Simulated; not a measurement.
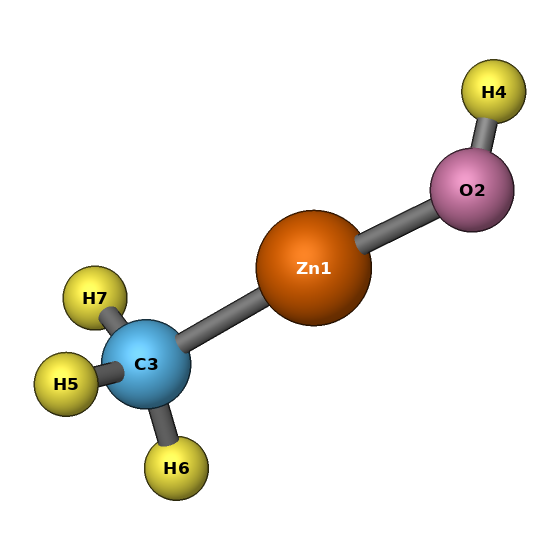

The questions are on Mulliken charges. The computed structure is the end point of a PBE0-D4/def2-TZVP optimisation. Properties computed with RKS PBE0-D4/def2-TZVP.

Which atom carries the highest charge (most positive or least negative)?

Zn1 (0.51 e).

And the lowest?

O2 (−0.66 e).

Give the Mulliken charges atom by atom.

```json
{"atom": "Zn1", "value (e)": "0.51"}
{"atom": "O2", "value (e)": "−0.66"}
{"atom": "C3", "value (e)": "−0.58"}
{"atom": "H4", "value (e)": "0.31"}
{"atom": "H5", "value (e)": "0.14"}
{"atom": "H6", "value (e)": "0.14"}
{"atom": "H7", "value (e)": "0.14"}
```

Mulliken values depend strongly on the basis set and can even reverse the polarity of a bond.

Timing: the PBE0-D4/def2-TZVP relaxation behind this (7 atoms in its input) needed 12 s of wall time on 4 threads (processor not recorded). The program was a development build.
